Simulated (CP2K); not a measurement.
# Nitrosoethylene: bond lengths and angles

Nitrosoethylene (C₂H₃NO), its geometry optimised with PBE in CP2K. Hydrogen atoms carry no label.

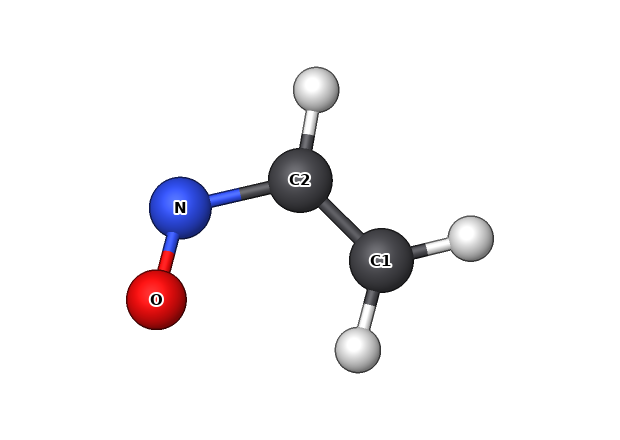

The atoms other than hydrogen don't lie in one plane. Among the bonds without hydrogen the shortest is an N–O bond with 1.231 Å, the longest a C–N bond with 1.448 Å.

| bond | length (Å) |
| --- | --- |
| C1–C2 | 1.341 |
| C2–N | 1.448 |
| N–O | 1.231 |

| angle | degrees |
| --- | --- |
| C1–C2–N | 122.4 |
| C2–N–O | 114.9 |

Measured cost: 5.9 min on 2 threads of Arm Neoverse V2, shared host (CP2K, relaxation, PBE, C2H3NO, 7 atoms, basis TZV2P-MOLOPT).
